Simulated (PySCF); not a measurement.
**NMR shielding calculation, with input and output: C₆H₈OSSi**

C₆H₈OSSi, computed with GIAO PBE0/pcSseg-1 NMR shielding, non-relativistic, gas phase (PySCF 2.14.0).

The geometry comes from this level: GFN2-xTB. It belongs to a series of runs on one base structure; here: H on C replaced by ethynyl. Figures and captions count atoms from 1; the log counts them from 0 in places.

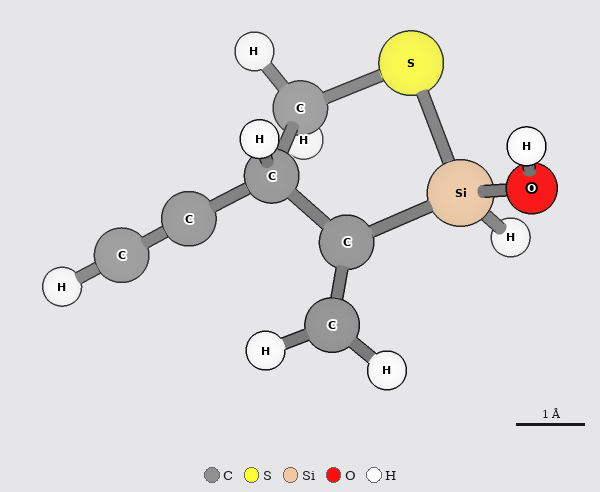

*The structure (ball-and-stick view, seen at a tilt).*

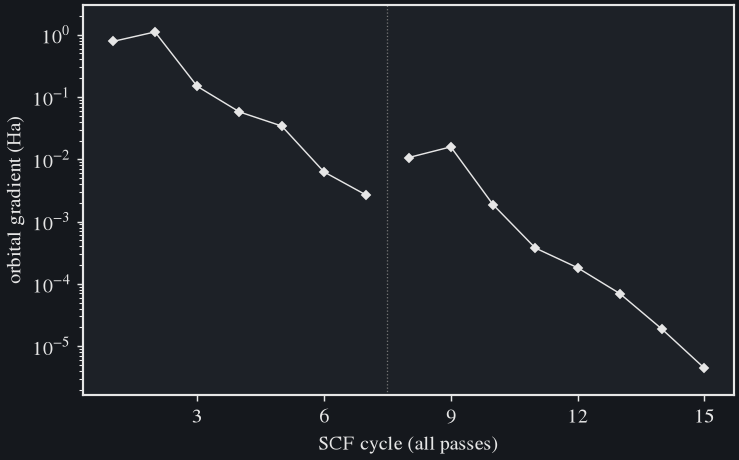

*Convergence of the self-consistent field: orbital gradient against the SCF cycle. The dotted line marks the change from a coarse to the final integration grid.*

The first 7 cycles use a coarse grid, the final grid takes over at cycle 8, and the field converges after 15 cycles in all.

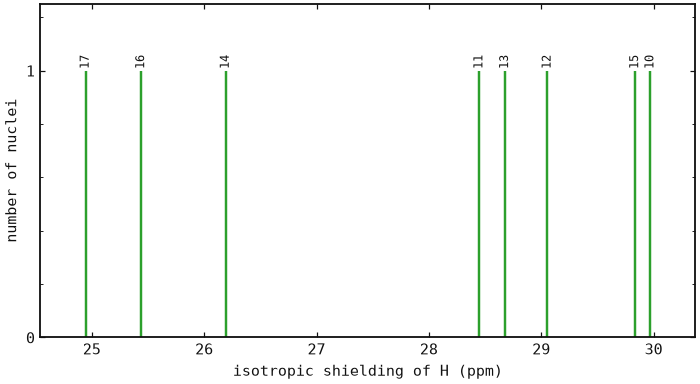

*Isotropic shieldings of the hydrogen nuclei in this fixed geometry, labelled by atom number; shielding grows to the right, so chemical shift grows to the left.*

The least shielded is H17 (24.9 ppm), the most shielded H10 (30.0 ppm).

These pictures come from the run below.

### The input
```
{"job": {"kind": "nmr", "xc": "PBE0", "basis": "pcSseg-1"}, "charge": 0, "multiplicity": 1}
C      2.639230    -1.424699    -0.839979
C      1.866352    -0.704522    -0.277674
C      0.904258     0.139011     0.403811
C      0.743357    -0.334673     1.852299
S     -0.609914     0.574467     2.673826
Si    -1.864253     0.430295     0.934585
O     -2.789436     1.742371     0.723732
C     -0.446043     0.160337    -0.284460
C     -0.588720     0.004941    -1.591962
H      3.327409    -2.043466    -1.333714
H      1.289909     1.168503     0.422262
H      0.502848    -1.397883     1.884006
H      1.647207    -0.157028     2.432539
H     -2.831171    -0.648980     1.008106
H     -2.488573     2.624295     0.932183
H     -1.561889     0.037894    -2.051570
H      0.252434    -0.158834    -2.248437
```

The first line tells a small driver script what to run in PySCF; the rest is the geometry in Å.

Run as:
```bash
OMP_NUM_THREADS=1 python <driver script> task.json out
```

### What the program printed
```
coarse grid: 15816 points
cycle   1  E = -995.4690680275  dE =  1.378e+00  |g| = 7.776e-01  |ddm| = 4.207e+00
cycle   2  E = -995.3573720973  dE =  1.117e-01  |g| = 1.107e+00  |ddm| = 1.793e+00
cycle   3  E = -995.5835108301  dE = -2.261e-01  |g| = 1.483e-01  |ddm| = 1.223e+00
cycle   4  E = -995.5879406544  dE = -4.430e-03  |g| = 5.751e-02  |ddm| = 2.123e-01
cycle   5  E = -995.5884942464  dE = -5.536e-04  |g| = 3.418e-02  |ddm| = 8.412e-02
cycle   6  E = -995.5887707591  dE = -2.765e-04  |g| = 6.267e-03  |ddm| = 3.312e-02
cycle   7  E = -995.5887788406  dE = -8.081e-06  |g| = 2.659e-03  |ddm| = 6.450e-03
final grid: 145104 points
cycle   8  E = -995.6557570878  dE = -3.083e-05  |g| = 1.064e-02  |ddm| = 4.671e-02
cycle   9  E = -995.6557248094  dE =  3.228e-05  |g| = 1.582e-02  |ddm| = 3.370e-02
cycle  10  E = -995.6557831274  dE = -5.832e-05  |g| = 1.871e-03  |ddm| = 2.180e-02
cycle  11  E = -995.6557839580  dE = -8.305e-07  |g| = 3.764e-04  |ddm| = 2.162e-03
cycle  12  E = -995.6557839890  dE = -3.109e-08  |g| = 1.816e-04  |ddm| = 5.243e-04
cycle  13  E = -995.6557839960  dE = -6.926e-09  |g| = 6.986e-05  |ddm| = 2.180e-04
cycle  14  E = -995.6557839972  dE = -1.184e-09  |g| = 1.871e-05  |ddm| = 9.530e-05
cycle  15  E = -995.6557839972  dE = -7.844e-11  |g| = 4.440e-06  |ddm| = 2.074e-05
converged SCF energy = -995.6557839972

GIAO shielding tensors (ppm)
atom      isotropic    diamagn.    paramagn.     s11        s22        s33       span
  0 C      107.494     259.125    -151.631     35.855     42.483    244.143    208.287
  1 C       97.497     261.058    -163.560     -5.412      1.133    296.771    302.183
  2 C      145.875     245.313     -99.438    132.937    147.751    156.935     23.998
  3 C      147.444     250.131    -102.687    113.615    155.332    173.385     59.770
  4 S      623.315    1057.114    -433.799    560.086    562.311    747.547    187.460
  5 Si     349.793     877.959    -528.166    317.317    342.582    389.480     72.163
  6 O      290.321     384.320     -94.000    265.621    295.179    310.162     44.540
  7 C       29.801     265.886    -236.085    -77.827     18.824    148.406    226.233
  8 C       48.691     252.472    -203.781    -72.572     50.843    167.801    240.373
  9 H       29.970      34.918      -4.948     24.599     25.095     40.217     15.618
 10 H       28.448      29.155      -0.708     24.495     27.702     33.147      8.653
 11 H       29.055      30.804      -1.749     22.727     29.032     35.406     12.679
 12 H       28.676      29.442      -0.766     22.156     28.392     35.482     13.326
 13 H       26.191      27.682      -1.492     22.599     24.033     31.940      9.341
 14 H       29.834      30.029      -0.194     21.801     25.248     42.454     20.653
 15 H       25.438      30.397      -4.960     21.914     24.199     30.200      8.285
 16 H       24.944      31.473      -6.529     21.737     23.675     29.419      7.682
```

### Summary

- outcome: converged
- total energy: −995.655784 hartree
- HOMO: −7.03 eV
- LUMO: −0.83 eV
- dipole moment: 1.82 D
- isotropic shielding, C: 29.8 to 147.4 ppm
- isotropic shielding, S: 623.3 ppm
- isotropic shielding, Si: 349.8 ppm
- isotropic shielding, O: 290.3 ppm
- isotropic shielding, H: 24.9 to 30.0 ppm
- hardware: 1 CPU thread, shared host
- wall time: 81 s
- peak memory: 0.93 GiB

Hardware used: one thread of Arm Neoverse N1. The machine was shared with other jobs.
